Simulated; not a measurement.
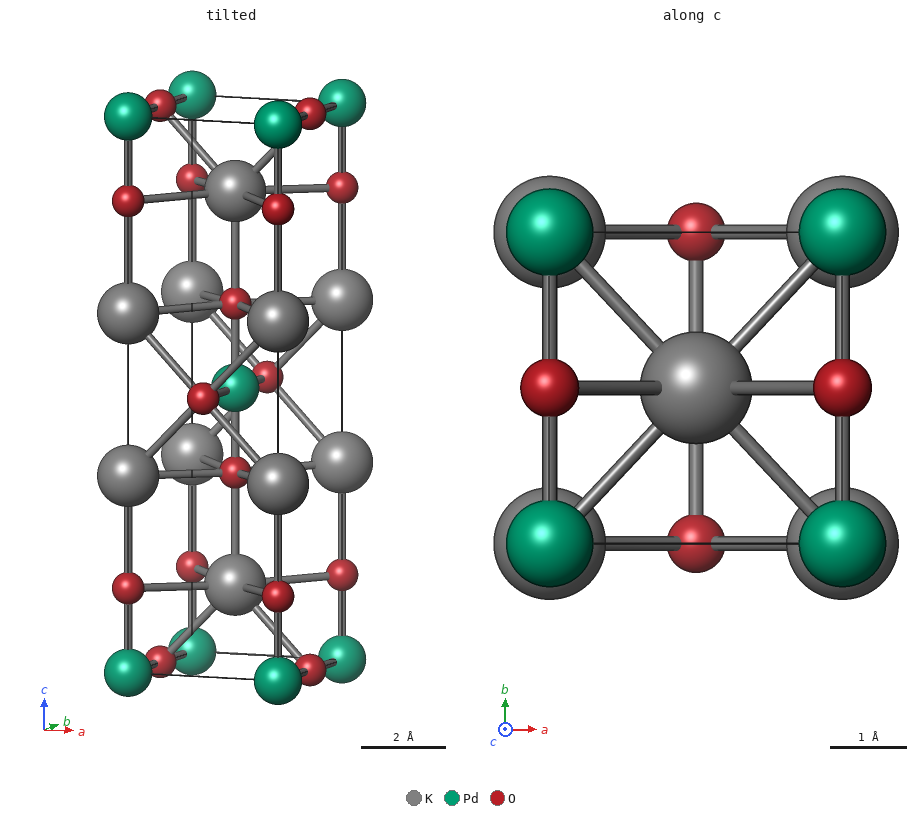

View slightly off an axis and along the c axis, drawn as a ball-and-stick model. Thin lines show the conventional unit cell, with boundary atoms drawn in all their periodic places. Cell: a = 3.88 Å, b = 4.13 Å, c = 13.48 Å, α = 90.00°, β = 90.00°, γ = 90.00°.

The geometry is that of a generated cell, made by putting these elements into a known structure type (the compound may or may not exist in this form), without relaxation. An electronic-structure calculation with the program was run on it.

### Explain the picture.

The structure is one of K2PdO3. The atoms follow space group Immm (No. 71); the Bravais lattice is body-centred orthorhombic. One cell contains 4 K, 2 Pd, 6 O, 12 atoms in all. K is linked to seven O at about 2.7 to 2.8 Å. About every Pd there are four O in a square planar arrangement at about 2.0 Å. O takes two kinds of site: 2d with four K and two Pd in a distorted octahedral arrangement (about 2.8 Å to K, 2.1 Å to Pd); 4i with five K and one Pd in a distorted octahedral arrangement (about 2.7 to 2.8 Å to K, 2.0 Å to Pd). With all bonds counted the structure is a three-dimensional framework. Leaving out the bonds to K, what remains is PdO3 chains along [010].

All computed values are from DFT, PAW plane waves, PBE, spin-orbit. Settings: a cutoff energy of 420 eV, k-points about 0.34 Å⁻¹ apart, Fermi-Dirac smearing of 0.02 eV, spinor wavefunctions.

### Which atoms carry magnetic moments in this run, and how do they order?

The state reached is ferromagnetic. Sizes: Pd 0.6 μB and O 0.4 to 0.5 μB; net moment 2.1 μB in the run's cell of 6 atoms.

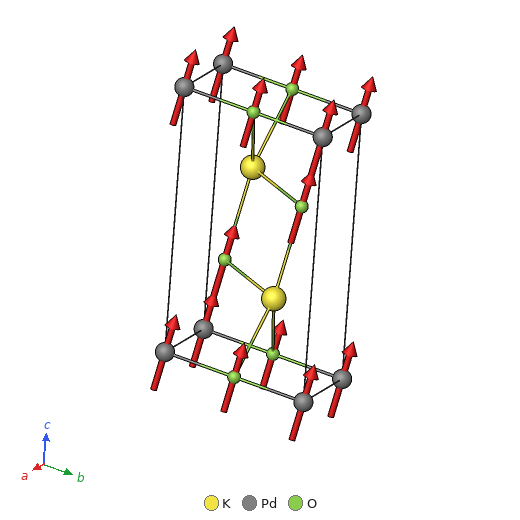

Site moments above 0.25 μB as arrows, small induced ones on non-metal atoms left out (red along the largest or up, blue against, purple across). The run's cell of 6 atoms is drawn, so axes and origin can differ from the first picture.

### Classify it as metallic or gapped, with the value.

A metal: bands cross the Fermi level.

### Give the Bader charge of each element.

K +0.83 e; Pd +0.97 e; O -0.90 to -0.86 e.

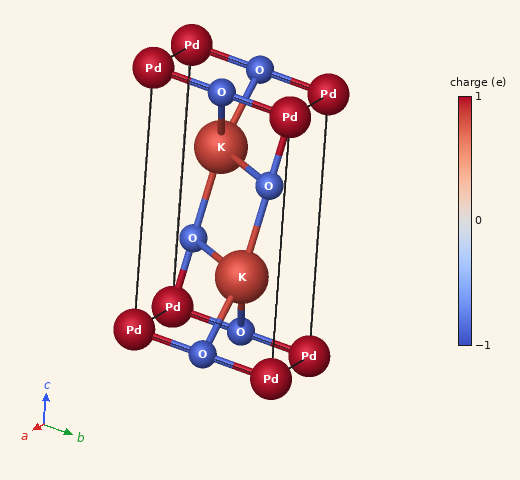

The atoms coloured by those charges. The run's cell of 6 atoms is drawn, so axes and origin can differ from the first picture.

### Is this the optimised geometry for these settings?

No. The largest force is 2.09 eV/Å, on O. The pressure is -4.9 GPa. The stress isn't hydrostatic: its largest component is 9.8 GPa.

Cost: the run behind this (6 atoms in its input) needed 3.6 min on 2 threads (processor not recorded). The program was a development build.
